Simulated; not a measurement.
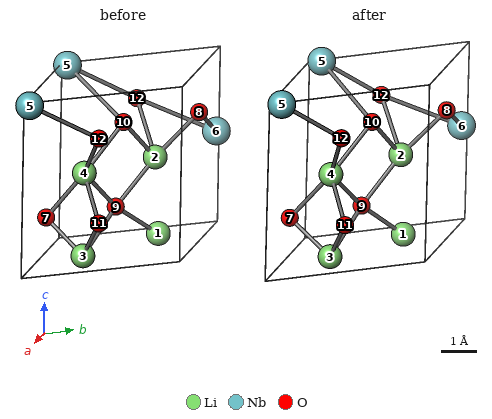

The structure of a crystal of Li2NbO3 (a generated structure, set up in P1) (coarse preliminary run) before (left) and after (right) a relaxation, at one scale.

The picture is a ball-and-stick view of the cell of the calculation, seen slightly off an axis.

Computed with an electronic-structure code, DFT PBE, scalar-relativistic, plane waves, PAW. (plane-wave cutoff 420 eV; k-point mesh 6 × 6 × 4; occupations gaussian; smearing width 0.2 eV; collinear spin; cell and atoms relaxed; force threshold 0.025 eV/Å; at most 60 steps)

> Summarise the run.

The run was cut off at its time limit before the relaxation converged, so the last structure is only a point on the way. After 1 geometry step the energy has fallen by 197 meV per atom. The largest force component goes from 3.9 to 2.2 eV/Å. Pressure: 8.24 GPa at the start and 3.40 GPa at the end. The atom that moves furthest relative to the cell is Nb5 (0.20 Å roughly along [1 3 1]). By element the largest moves are Nb 0.20 Å, O 0.13 Å, Li 0.11 Å. Cell: a 4.705 → 4.788 Å (+1.8 %), b 4.856 → 4.919 Å (+1.3 %), c 5.240 → 5.290 Å (+1.0 %), α 86.4° → 85.0°, β 93.9° → 95.5°, γ 120.2° → 121.4°. Volume +2.5 %. Near-neighbour distances that change, for instance: Nb6–O7 2.926 → 3.177 Å, Nb5–O12 2.416 → 2.177 Å, Li1–Nb5 2.824 → 2.594 Å, Nb5–O9 2.537 → 2.324 Å. Bond angles that change, for instance: O7–Li3–O12 147.6° → 138.8°, O9–Li3–O12 138.5° → 146.7°, Li1–O9–Nb6 115.6° → 123.1°. The space group stays P1 (No. 1).

Timing: the PBE cell relaxation behind this (12 atoms in its input) was stopped at its time limit after 9.4 min of wall time on one thread of AMD EPYC (Zen 3), with a peak memory of 0.79 GiB. The command was `dft run input.yaml --threads 1 --pin off --max-ram 2560MiB --backend cpu --events-out ev --progress --plain --runs-dir out`. The host was shared with other jobs. The program was a development build.
